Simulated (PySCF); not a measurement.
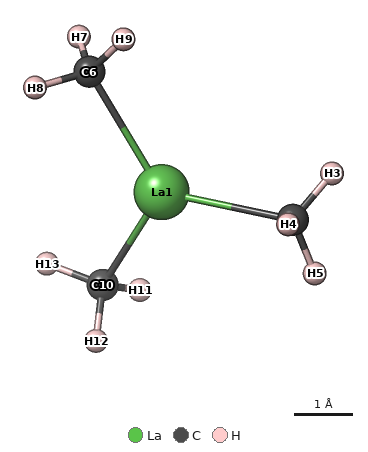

This is the input geometry for a relaxation of C3H9La. A ball-and-stick model, seen at a tilt.

Theory: PySCF 2.14.0, RKS B3LYP, La lcecp-1-SVP with ECP46, C def2-SVP, H def2-SVP; non-relativistic Hamiltonian with scalar-relativistic core potentials; density fitting.

Input
```
mol = gto.M(atom='''
La     0.00000     0.00000     0.00000
C      2.54600    -0.00000     0.00000
H      2.90927     0.51382    -0.89000
H      2.90927     0.51382     0.89000
H      2.90931    -1.02766     0.00000
C     -1.27300     2.20490     0.00000
H     -1.89962     2.26259    -0.89000
H     -1.89962     2.26259     0.89000
H     -0.56467     3.03337     0.00000
C     -1.27300    -2.20490     0.00000
H     -1.00965    -2.77641    -0.89000
H     -1.00965    -2.77641     0.89000
H     -2.34464    -2.00571     0.00000''',
    basis={'La': 'lcecp-1-SVP', 'C': 'def2-SVP', 'H': 'def2-SVP'},
    ecp={'La': 'lcecp-1-SVP'},
    charge=0, spin=0)
mf = dft.RKS(mol, xc='B3LYP')
mf.grids.atom_grid = (50, 194)  # f atoms: at least (60, 302), unpruned
mf = mf.density_fit()  # La AutoAux, C def2-universal-JKFIT, H def2-universal-JKFIT
mf.conv_tol = 1e-08; mf.max_cycle = 55
mf.kernel(dm0)
# quasi-Newton relaxation in Cartesian coordinates to a largest gradient under 0.00045 Eh/bohr, steps kept in the point group
```

Command:
```bash
OMP_NUM_THREADS=2 python run.py
```

What does the optimiser find from here?

Over 11 geometry steps the energy falls by 0.137 eV. The largest force component goes from 1.2 to 0.0017 eV/Å. The largest moves after the best rigid fit, 0.10 Å, are those of H5, H9 and H13. Largest moves by element: H 0.10 Å, C 0.03 Å. La stays in place. Near-neighbour distances that change, for instance: C10–H11 1.090 → 1.112 Å, La1–C10 2.546 → 2.536 Å. Bond angles that change, for instance: La1–C10–H13 109.5° → 116.1°, H11–C10–H12 109.5° → 104.7°, H11–C10–H13 109.5° → 106.0°.

The structure at the end:

```xyz
13

La    0.0000    0.0000    0.0000
C     2.5356   -0.0248    0.0000
H     2.9515    0.5127   -0.8801
H     2.9515    0.5127    0.8801
H     3.0133   -1.0255    0.0000
C    -1.2463    2.2083    0.0000
H    -1.9197    2.2997   -0.8801
H    -1.9197    2.2997    0.8801
H    -0.6186    3.1224    0.0000
C    -1.2893   -2.1835    0.0000
H    -1.0318   -2.8124   -0.8801
H    -1.0318   -2.8124    0.8801
H    -2.3948   -2.0969    0.0000
```

After the run, drawn alike:

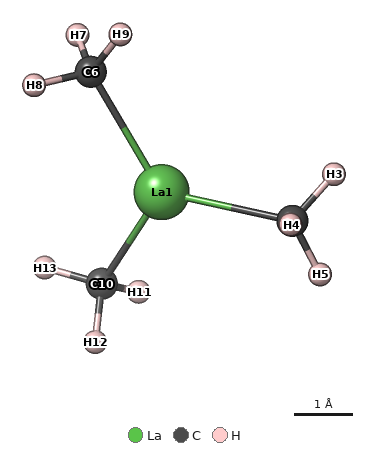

Cost: the PySCF run behind this (13 atoms in its input) took 52 s on 2 threads of AMD EPYC 9R45 (Zen 5). The host was shared with other jobs, which can slow a run.
